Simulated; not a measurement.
A series of calculations on CH₅AlBrCl

Part 1: Relaxation

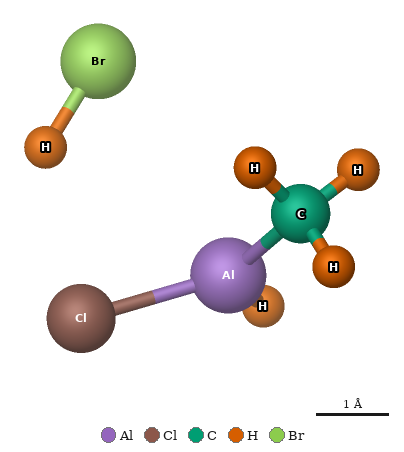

This is the input geometry for a relaxation of CH₅AlBrCl. A ball-and-stick model, seen from a free direction.

The run was meant to prepare an end point of a later path (reaction) calculation, from a guessed geometry; whether the relaxed structure still is that end point isn't judged here.

Computed with RKS PBE0-D4/def2-SVP.

Input file:
```yaml
crystal:
  periodic: [false, false, false]
  atoms:
    - { symbol: Al, position_ang: [-0.009506, -0.21901, -0.040716] }
    - { symbol: Cl, position_ang: [0.028466, -0.502558, 2.145194] }
    - { symbol: C, position_ang: [1.694804, -0.079664, -0.951566] }
    - { symbol: H, position_ang: [2.101803, -1.08022, -1.177923] }
    - { symbol: H, position_ang: [1.59071, 0.458744, -1.90877] }
    - { symbol: H, position_ang: [2.439966, 0.448192, -0.336088] }
    - { symbol: H, position_ang: [-1.453938, -0.255865, -0.673794] }
    - { symbol: Br, position_ang: [0.126757, 3.191183, 1.123981] }
    - { symbol: H, position_ang: [0.107138, 2.066398, 2.120682] }
basis:
  gaussian: { orbitals: def2-SVP }
hamiltonian:
  xc: pbe0
  dispersion: d4
relax:
  f_tol: 0.03
  max_steps: 50
```

Run as
```bash
dft run input.yaml --threads 2 --pin off --max-ram 3072MiB --backend cpu --events-out ev --progress --plain --runs-dir out
```

Predict the outcome.

Answer. Br8 moves most after the best rigid fit: 0.55 Å. Largest moves by element: Br 0.55 Å, Al 0.26 Å, H 0.24 Å, Cl 0.10 Å, C 0.06 Å. Near-neighbour distances that change, for instance: Al1–Br8 3.606 → 2.825 Å, Br8–H9 1.503 → 1.439 Å, Al1–Cl2 2.205 → 2.164 Å, Al1–C3 1.937 → 1.945 Å. New bonds form, among them: Al1–Br8 (3.61 → 2.82 Å). After 8 geometry steps the energy has fallen by 4.77 kcal/mol. The largest force component goes from 1.3 to 0.028 eV/Å.

Final geometry:

```xyz
9

Al    0.0258    0.0212    0.0625
Cl    0.1289   -0.4864    2.1640
C     1.7036   -0.0277   -0.9192
H     1.9423   -1.0678   -1.2011
H     1.6608    0.5595   -1.8512
H     2.5441    0.3458   -0.3135
H    -1.4279   -0.0495   -0.5576
Br   -0.0023    2.7361    0.8422
H     0.0509    1.9961    2.0749
```

After the run, drawn alike:

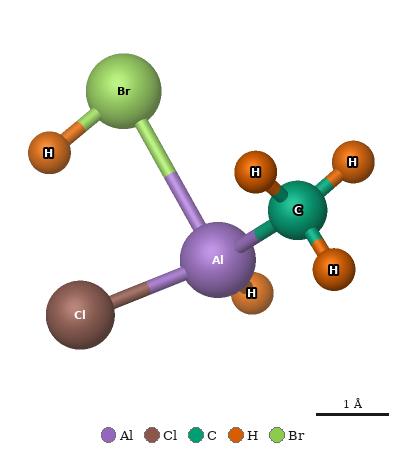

Limits of the set-up: the start holds two separate molecules, 2.6 Å apart at their closest, whose relative position is a soft coordinate.

Part 2: Relaxation

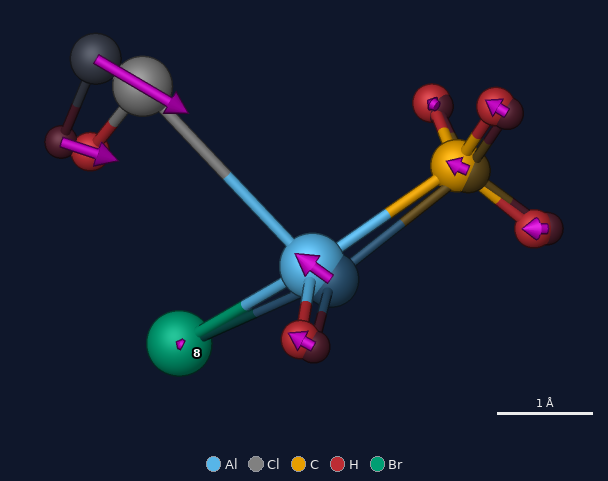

This is a relaxation of CH5AlBrCl. The starting structure is drawn faded, the final one solid; purple arrows show the displacements, 2 times their true length. The two geometries are superimposed by the best rigid fit.

The picture is a ball-and-stick view, seen face on.

The run was meant to prepare an end point of a later path (reaction) calculation, from a guessed geometry; whether the relaxed structure still is that end point isn't judged here.

Theory: RKS PBE0-D4/def2-SVP. Settings: no spin polarisation; force threshold 0.03 eV/Å; at most 50 steps.

What happened in the run?

Answer. The largest move after the best rigid fit is that of the Cl atom, 0.57 Å. By element the largest moves are Cl 0.57 Å, H 0.32 Å, Al 0.24 Å, C 0.13 Å, Br 0.05 Å. Among the contacts that change: Al–Cl 3.421 → 2.637 Å, Al–Br 2.382 → 2.332 Å, Cl–H 1.334 → 1.309 Å, Al–H 1.572 → 1.581 Å. New bonds form, among them: Al–Cl (3.42 → 2.64 Å). Bond angles that change, for instance: C–Al–H 128.7° → 126.5°. After 7 accepted moves (9 points after the start) the energy has fallen by 5.13 kcal/mol. The largest force component goes from 1.1 to 0.006 eV/Å. The line search rejected the trial steps at points 4, 6 of the run, counted from 0.

Limits of the set-up: the start holds two separate molecules, 2.7 Å apart at their closest, whose relative position is a soft coordinate.

Part 3: Path

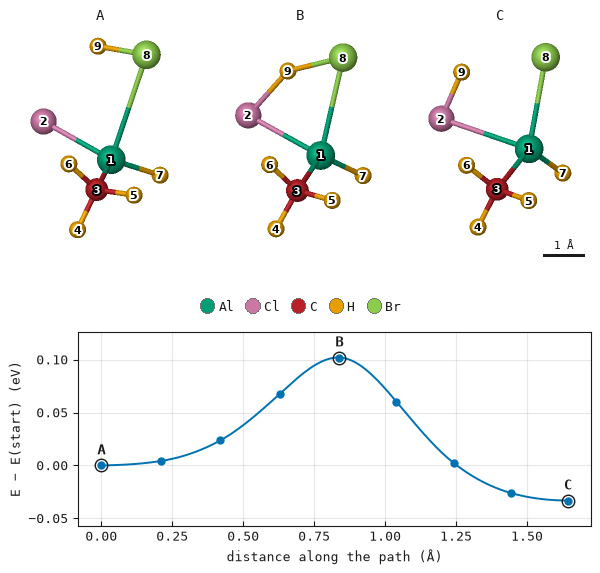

A nudged-elastic-band calculation for CH5AlBrCl. Images are numbered from 0 (start) to 8 (end). Frames A to C are images 0, 4, 8. A ball-and-stick model, seen from a free direction.

Computed with RKS PBE0-D4/def2-SVP. Settings: 7 movable images; climbing image; force threshold 0.03 eV/Å; iteration limit 60; starting path through a guess of the saddle point.

What happens along the path, and what is the barrier?

The energy climbs by 0.102 eV to image 4 and then falls by 0.135 eV, so the end point sits at −0.033 eV. A hydrogen atom shifts from one atom to another. Breaking: Br8–H9 (1.44 → 1.66 at the top → 2.49 Å). Forming: Cl2–H9 (2.49 → 1.63 at the top → 1.31 Å). The band converged in 9 iterations. The largest component of the band force went from 2 to 0.013 eV/Å. The climbing image converged on the top of the path. Its vibrational analysis gives one imaginary mode (340i cm⁻¹), as a transition state must have.

Cost: 3.4 min on 2 threads of Arm Neoverse V1, with other jobs on the host, peak memory 0.27 GiB.
